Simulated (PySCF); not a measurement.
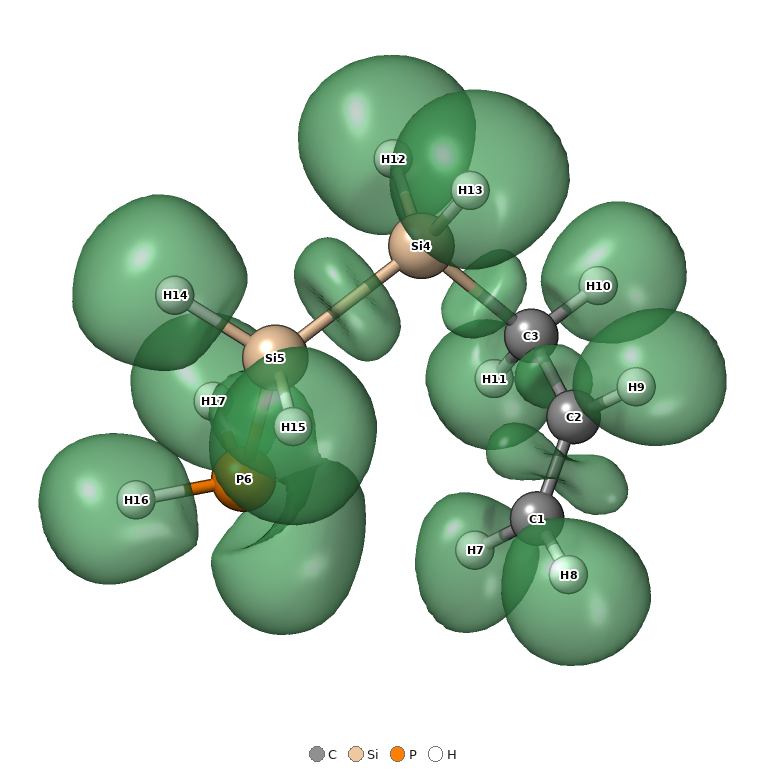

*C3H11PSi2 (SMILES C=CC[SiH2][SiH2]P). Isosurface of the ELF at 0.8 (green), seen at a tilt. Only the valence region is drawn (cores and ρ < 0.01 e/Å³ removed).*

Geometry: GFN2-xTB.

The calculation used PBE0/pcSseg-1, SCF density, gas phase, non-relativistic (PySCF 2.14.0).

```csv
atom,x (Å),y (Å),z (Å)
C,1.7827,-1.0466,0.9491
C,2.0061,0.0024,0.1768
C,1.2686,0.2864,-1.0830
Si,-0.1777,1.4946,-0.7350
Si,-1.6641,0.4372,0.7037
P,-1.9066,-1.7090,0.0811
H,1.0544,-1.7965,0.6805
H,2.3201,-1.2089,1.8677
H,2.7405,0.7447,0.4641
H,1.9446,0.7052,-1.8283
H,0.8540,-0.6396,-1.4868
H,-0.7580,1.8715,-2.0340
H,0.3707,2.7282,-0.1591
H,-2.9802,1.0966,0.7395
H,-1.2350,0.3515,2.1048
H,-3.1339,-1.8909,0.6861
H,-2.4932,-1.4148,-1.1372
```

### Identify the bonds, lone pairs and shells in this picture.

At this value the surface marks out two regions between bonded C–C atoms (shared pairs), one region between bonded C–Si atoms (shared pairs), one region between bonded Si–Si atoms (shared pairs), eleven regions around hydrogen nuclei and one region on P in which the atom's valence shell and bonds are merged.

Values along some short contacts:
C–C (1.32 Å): the ELF peaks at about 0.90 between the atoms; a short, multiple covalent bond. C–Si (1.92 Å): the ELF peaks at about 0.95 between the atoms: localised, covalent bonding.

Run time: the PBE0/pcSseg-1 NMR shielding run behind this (17 atoms in its input) took 39 s of wall time on one thread of Arm Neoverse V1, with a peak memory of 0.82 GiB. The host was shared with other jobs, which can slow a run.
